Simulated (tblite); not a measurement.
# C4HF3GeN (charge −1): geometry relaxation

System: C4HF3GeN, charge −1, SMILES C#[C][Ge-]([C]#N)[C](F)(F)F.
Method: GFN2-xTB geometry optimisation, gas phase (tblite 0.8.0).

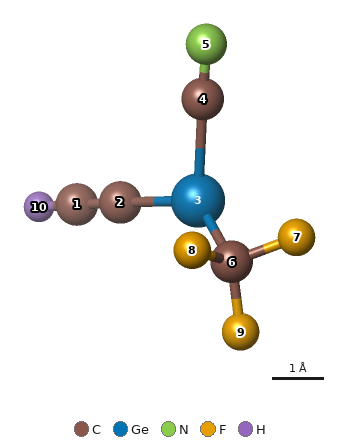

*The starting structure (ball-and-stick view, seen at a tilt; atoms are numbered from 1 in the order of the input). Sticks mark near contacts.*

The input:
```
{"job": {"xc": "GFN2-xTB", "basis": "xTB", "kind": "relax"}, "charge": -1, "multiplicity": 1}
C      2.591500    -0.152700    -2.043700
C      1.665200    -0.070400    -1.239700
Ge     0.083400     0.037000     0.197400
C     -0.430800     2.082200     0.374700
N     -0.691400     3.182900     0.491700
C     -1.322000    -1.064300     0.711500
F     -1.651900    -0.630700     1.992800
F     -2.356600    -0.683800    -0.105200
F     -1.240500    -2.462900     0.815100
H      3.362100    -0.232700    -2.745700
```

The first line tells a small driver script what to run in tblite; the rest is the geometry in Å.

Run on 1 CPU thread, shared host.

Run as:
```bash
OMP_NUM_THREADS=1 python <driver script> task.json out
```

Output:
```
step      E/eV     max force
  0    -765.68830    8.681
  1    -766.61911    6.247
  2    -767.71472    3.899
  3    -768.05835    7.127
  4    -768.29700    3.159
  5    -768.40928    1.037
  6    -768.45255    0.946
  7    -768.50954    1.356
  8    -768.55554    0.839
  9    -768.60321    0.898
 10    -768.67117    1.287
 11    -768.74025    1.639
 12    -768.79505    0.833
 13    -768.82095    0.408
 14    -768.84117    0.480
 15    -768.85948    0.540
 16    -768.87581    0.410
 17    -768.89017    0.363
 18    -768.90557    0.574
 19    -768.92249    0.815
 20    -768.93938    0.720
 21    -768.95228    0.509
 22    -768.96279    0.278
 23    -768.97408    0.348
 24    -768.98862    1.396
 25    -769.00409    0.463
 26    -769.02958    0.292
 27    -769.05994    0.579
 28    -769.06217    0.591
 29    -769.06753    0.205
 30    -769.07032    0.186
 31    -769.07493    0.254
 32    -769.08142    0.339
 33    -769.08622    0.293
 34    -769.08902    0.161
 35    -769.09046    0.151
 36    -769.09223    0.166
 37    -769.09502    0.221
 38    -769.09789    0.182
 39    -769.09969    0.096
 40    -769.10077    0.104
 41    -769.10209    0.205
 42    -769.10380    0.166
 43    -769.10616    0.154
 44    -769.10824    0.098
 45    -769.10900    0.075
 46    -769.10972    0.095
 47    -769.11078    0.090
 48    -769.11212    0.110
 49    -769.11337    0.113
 50    -769.11454    0.118
 51    -769.11570    0.143
 52    -769.11691    0.136
 53    -769.11807    0.094
 54    -769.11918    0.112
 55    -769.12011    0.120
 56    -769.12113    0.122
 57    -769.12229    0.095
 58    -769.12309    0.060
 59    -769.12354    0.046
 60    -769.12373    0.036
 61    -769.12382    0.035
 62    -769.12389    0.036
 63    -769.12397    0.036
 64    -769.12408    0.041
 65    -769.12423    0.054
 66    -769.12443    0.068
 67    -769.12464    0.072
 68    -769.12481    0.068
 69    -769.12491    0.028
 70    -769.12498    0.029
 71    -769.12508    0.031
 72    -769.12523    0.046
 73    -769.12545    0.044
 74    -769.12572    0.078
 75    -769.12598    0.065
 76    -769.12619    0.061
 77    -769.12634    0.047
 78    -769.12644    0.036
 79    -769.12651    0.022
 80    -769.12656    0.022
 81    -769.12659    0.022
 82    -769.12662    0.028
 83    -769.12665    0.012
 84    -769.12667    0.013
 85    -769.12668    0.010
 86    -769.12669    0.017
 87    -769.12670    0.018
 88    -769.12671    0.011
 89    -769.12672    0.006
 90    -769.12673    0.007
 91    -769.12674    0.012
 92    -769.12674    0.008
 93    -769.12675    0.006
 94    -769.12675    0.004
 95    -769.12675    0.006
 96    -769.12675    0.010
 97    -769.12676    0.011
 98    -769.12677    0.016
 99    -769.12680    0.023
100    -769.12683    0.031
101    -769.12688    0.034
102    -769.12693    0.029
103    -769.12697    0.017
104    -769.12698    0.007
105    -769.12698    0.003
106    -769.12698    0.001
```

Trajectory as extended XYZ (Å, eV, eV/Å), 12 frames, from step=0 to step=106:
```
10
Properties=species:S:1:pos:R:3:forces:R:3 step=0 energy=-765.68830
C     2.5915   -0.1527   -2.0437   -2.0930   0.1130   1.5810
C     1.6652   -0.0704   -1.2397    0.3890  -0.1570  -2.8590
Ge    0.0834    0.0370    0.1974    7.4220   3.0110   3.3480
C    -0.4308    2.0822    0.3747   -0.7530  -2.9290  -1.8260
N    -0.6914    3.1829    0.4917   -0.1830   2.3090   0.6700
C    -1.3220   -1.0643    0.7115   -3.3010  -2.0350   0.1430
F    -1.6519   -0.6307    1.9928    0.0560  -0.5940  -1.1410
F    -2.3566   -0.6838   -0.1052   -1.4770  -1.0490   0.3730
F    -1.2405   -2.4629    0.8151   -0.6450   1.3500  -0.1930
H     3.3621   -0.2327   -2.7457    0.5850  -0.0180  -0.0960
10
Properties=species:S:1:pos:R:3:forces:R:3 step=9 energy=-768.60321
C     2.4889   -0.1437   -2.0127   -0.3170   0.0650   0.2210
C     1.5047   -0.0251   -1.3125   -0.1130   0.0890   0.1450
Ge    0.5645    0.2277    0.5059    0.2890  -0.4500   0.1120
C    -0.3913    1.9573    0.2356   -0.0380   0.0870  -0.0960
N    -0.6891    3.0511    0.4724    0.0220  -0.2840  -0.1570
C    -1.3160   -0.9958    0.6496   -0.5110  -0.0230   0.0120
F    -1.7031   -0.6432    1.9252    0.2710   0.1790   0.1990
F    -2.4688   -0.8239   -0.0534   -0.1620   0.6420  -0.6060
F    -1.2966   -2.3647    0.7174    0.8140  -0.2980   0.0630
H     3.3156   -0.2352   -2.6787   -0.2530  -0.0070   0.1090
10
Properties=species:S:1:pos:R:3:forces:R:3 step=19 energy=-768.92249
C     2.3133   -0.1238   -1.9102   -0.2640  -0.0500   0.0910
C     1.3443   -0.0442   -1.1844    0.3270  -0.0510   0.0400
Ge    0.6379    0.0997    0.6730   -0.0430   0.1250  -0.1180
C    -0.2912    1.8148    0.3024   -0.2010   0.7900  -0.0090
N    -0.7124    2.8960    0.2766    0.2670  -0.7500  -0.0130
C    -1.2488   -0.8649    0.5983   -0.1240  -0.3380   0.1930
F    -1.7057   -0.6242    1.8756   -0.0700   0.1200   0.0650
F    -2.3627   -0.6986   -0.1708    0.2890   0.0610  -0.0990
F    -1.0571   -2.2335    0.6169    0.0140   0.0430  -0.1800
H     3.0912   -0.2166   -2.6288   -0.1940   0.0500   0.0300
10
Properties=species:S:1:pos:R:3:forces:R:3 step=28 energy=-769.06217
C     2.0969   -0.1803   -1.8663    0.3740   0.1080  -0.3270
C     1.3487   -0.1373   -0.9274   -0.2790   0.0630   0.5170
Ge    0.6962    0.1517    0.9114   -0.0250  -0.0030  -0.0200
C    -0.2063    1.8261    0.3338    0.0090  -0.2650   0.0110
N    -0.7294    2.8249    0.1007   -0.0200   0.2300  -0.0040
C    -1.1269   -0.8567    0.6396    0.2480  -0.0440  -0.0570
F    -1.8593   -0.7243    1.7839   -0.1860   0.0650   0.2730
F    -1.9808   -0.5151   -0.3500   -0.0870  -0.0290  -0.1830
F    -0.9774   -2.2194    0.5216    0.0380   0.0030  -0.0730
H     2.7471   -0.1648   -2.6986   -0.0730  -0.1300  -0.1370
10
Properties=species:S:1:pos:R:3:forces:R:3 step=38 energy=-769.09789
C     2.0370   -0.1628   -1.8222   -0.0680  -0.0120   0.0280
C     1.4156   -0.1062   -0.7908    0.0050   0.0150  -0.0090
Ge    0.6969    0.1846    1.0225   -0.0120   0.0280   0.0000
C    -0.2155    1.8068    0.3418    0.0460   0.0500   0.0500
N    -0.6831    2.8207    0.0547   -0.0020   0.0410   0.0140
C    -1.0830   -0.8517    0.6332    0.0400  -0.1180  -0.1320
F    -1.9254   -0.7583    1.7102   -0.0500   0.0530   0.0970
F    -1.8468   -0.4948   -0.4275   -0.0400  -0.0170  -0.0570
F    -0.9118   -2.2075    0.4845    0.0670  -0.0090   0.0120
H     2.5251   -0.2262   -2.7576    0.0160  -0.0330  -0.0030
10
Properties=species:S:1:pos:R:3:forces:R:3 step=48 energy=-769.11212
C     1.9738   -0.1873   -1.8089    0.0370   0.0030  -0.0330
C     1.4289   -0.0586   -0.7424   -0.0490  -0.0020  -0.0230
Ge    0.6740    0.2144    1.0576    0.0120   0.0140  -0.0260
C    -0.1994    1.8652    0.3850    0.0200  -0.1010   0.0010
N    -0.6439    2.8846    0.0831   -0.0210   0.1060   0.0230
C    -1.0665   -0.8631    0.5875    0.0710  -0.0360  -0.0260
F    -1.9252   -0.7638    1.6559   -0.1060   0.0180  -0.0150
F    -1.8247   -0.5765   -0.4994   -0.0230   0.0620   0.0200
F    -0.8424   -2.2133    0.4858    0.0780  -0.0430   0.0390
H     2.4344   -0.2970   -2.7554   -0.0190  -0.0210   0.0400
10
Properties=species:S:1:pos:R:3:forces:R:3 step=57 energy=-769.12229
C     1.9401   -0.2132   -1.8107   -0.0050  -0.0170   0.0070
C     1.3740   -0.0478   -0.7593    0.0570   0.0090  -0.0750
Ge    0.6605    0.2491    1.0514    0.0060  -0.0050   0.0020
C    -0.2040    1.9180    0.4136   -0.0230  -0.0610  -0.0310
N    -0.6144    2.9636    0.1527   -0.0040   0.0330   0.0340
C    -1.0535   -0.8695    0.5833    0.0320   0.0260  -0.0090
F    -1.9818   -0.7906    1.5941    0.0090  -0.0270   0.0030
F    -1.7640   -0.6284   -0.5453   -0.0080   0.0040  -0.0360
F    -0.7525   -2.2089    0.5191   -0.0240   0.0310   0.0380
H     2.4045   -0.3677   -2.7501   -0.0400   0.0080   0.0680
10
Properties=species:S:1:pos:R:3:forces:R:3 step=67 energy=-769.12464
C     1.9298   -0.2318   -1.8127    0.0230   0.0000  -0.0110
C     1.3794   -0.0394   -0.7588   -0.0020   0.0060  -0.0180
Ge    0.6567    0.2657    1.0439   -0.0140  -0.0020   0.0250
C    -0.2213    1.9272    0.4103   -0.0190   0.0550   0.0050
N    -0.6178    2.9910    0.2023    0.0090  -0.0700   0.0130
C    -1.0445   -0.8689    0.5733    0.0050   0.0010   0.0210
F    -1.9861   -0.7822    1.5725    0.0140   0.0040  -0.0350
F    -1.7400   -0.6517   -0.5699   -0.0110   0.0070  -0.0050
F    -0.7370   -2.2074    0.5377   -0.0010   0.0130   0.0140
H     2.3896   -0.3978   -2.7497   -0.0030  -0.0120  -0.0110
10
Properties=species:S:1:pos:R:3:forces:R:3 step=77 energy=-769.12634
C     1.9466   -0.2487   -1.8216   -0.0390   0.0130   0.0220
C     1.3868   -0.0323   -0.7767    0.0200  -0.0010  -0.0280
Ge    0.6731    0.2661    1.0334   -0.0030  -0.0010   0.0030
C    -0.2333    1.9234    0.4320   -0.0170   0.0260   0.0030
N    -0.6764    2.9736    0.2526    0.0160  -0.0280   0.0010
C    -1.0356   -0.8555    0.5660   -0.0180  -0.0090   0.0100
F    -1.9867   -0.7367    1.5520    0.0210  -0.0020  -0.0340
F    -1.7171   -0.6557   -0.5901    0.0150  -0.0020   0.0220
F    -0.7425   -2.1982    0.5629   -0.0100   0.0120   0.0040
H     2.3940   -0.4312   -2.7615    0.0160  -0.0070  -0.0040
10
Properties=species:S:1:pos:R:3:forces:R:3 step=86 energy=-769.12669
C     1.9359   -0.2522   -1.8259   -0.0040  -0.0010   0.0160
C     1.3885   -0.0265   -0.7767   -0.0030   0.0040  -0.0050
Ge    0.6767    0.2691    1.0357    0.0010  -0.0010  -0.0030
C    -0.2380    1.9246    0.4424   -0.0010   0.0040  -0.0010
N    -0.6854    2.9731    0.2653    0.0040  -0.0040  -0.0010
C    -1.0292   -0.8534    0.5640    0.0000  -0.0050   0.0000
F    -1.9917   -0.7280    1.5359    0.0040   0.0030  -0.0020
F    -1.6954   -0.6584   -0.6012    0.0030  -0.0010  -0.0010
F    -0.7387   -2.1966    0.5714   -0.0030  -0.0020   0.0030
H     2.3861   -0.4472   -2.7622    0.0010   0.0030  -0.0060
10
Properties=species:S:1:pos:R:3:forces:R:3 step=96 energy=-769.12675
C     1.9358   -0.2522   -1.8258   -0.0070   0.0020   0.0070
C     1.3867   -0.0229   -0.7783    0.0020  -0.0010   0.0000
Ge    0.6775    0.2689    1.0355    0.0000  -0.0020  -0.0040
C    -0.2396    1.9243    0.4447    0.0050  -0.0080   0.0010
N    -0.6848    2.9735    0.2671   -0.0010   0.0040  -0.0010
C    -1.0274   -0.8553    0.5637   -0.0010   0.0010  -0.0030
F    -1.9920   -0.7228    1.5325   -0.0030   0.0020   0.0000
F    -1.6892   -0.6615   -0.6042    0.0000  -0.0020   0.0000
F    -0.7425   -2.1996    0.5764    0.0020   0.0020   0.0040
H     2.3844   -0.4476   -2.7628    0.0020   0.0030  -0.0040
10
Properties=species:S:1:pos:R:3:forces:R:3 step=106 energy=-769.12698
C     1.9335   -0.2386   -1.8322   -0.0010   0.0000   0.0010
C     1.3872   -0.0267   -0.7796    0.0010   0.0000  -0.0010
Ge    0.6799    0.2574    1.0359    0.0000   0.0010   0.0000
C    -0.2319    1.9160    0.4469    0.0000  -0.0010   0.0000
N    -0.6736    2.9665    0.2678    0.0000   0.0000   0.0000
C    -1.0302   -0.8593    0.5658   -0.0010  -0.0010   0.0000
F    -2.0076   -0.6934    1.5157    0.0000   0.0000   0.0000
F    -1.6722   -0.6916   -0.6170    0.0000   0.0000   0.0000
F    -0.7570   -2.2057    0.6182    0.0000   0.0000   0.0000
H     2.3807   -0.4200   -2.7728    0.0000   0.0000   0.0000
```

Summary:

| quantity | value |
| --- | --- |
| outcome | converged |
| total energy | −769.1270 eV |
| wall time | 0.6 s |
| peak memory | 0.18 GiB |

Hardware used: one thread of Arm Neoverse V1. The machine was shared with other jobs.
